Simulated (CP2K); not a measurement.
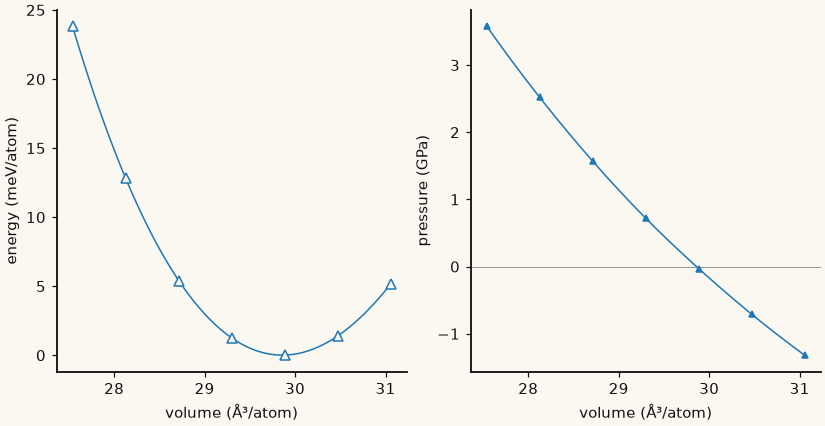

The picture above shows the energy and pressure against volume for CsLiCr₂Te₂S₃, space group Cm (No. 8) (cell built by us, not taken from a database).

Cell as given: a = 6.209 Å, b = 6.209 Å, c = 7.978 Å, α = 101.50°, β = 101.50°, γ = 113.11°; 9 atoms.

Method: DFT in Gaussian orbitals with a plane-wave density, collinear spins; energies at scaled volumes of the given cell, shape and fractions fixed, counted from the fit's minimum, third-order Birch-Murnaghan fit (CP2K 2026.2). Level: PBE, collinear spin.

- k mesh: 5×5×4
- occupations: Fermi–Dirac
- smearing width: 0.05 eV
- potentials: GTH PBE with UZH TZVP basis (short range sets on d metals)
- density cutoff: 6803 eV
- program settings: ngrids 4, basis sets Cs TZVP-MOLOPT-PBE-GTH-q9, basis sets Li TZVP-MOLOPT-PBE-GTH-q3, basis sets Cr TZVP-MOLOPT-SR-GTH-q14, basis sets Te TZVP-MOLOPT-PBE-GTH-q6

> Give the fitted equation-of-state parameters.

A third-order Birch–Murnaghan fit gives V0 = 29.86 Å³/atom, B0 = 36.8 GPa and B′ = 4.2.

> What does the pressure do across the range?

It falls from 3.58 GPa at volume 27.54 Å³/atom to −1.32 GPa at 31.06 Å³/atom, and changes sign near 29.86 Å³/atom.

Keep in mind: shape and atomic fractions are frozen while scaling, which makes layered, chain and framework solids too stiff.

Cost: the PBE equation of state behind this (9 atoms in its input) took 42 min on 4 threads of Arm Neoverse N1. The host was shared with other jobs.
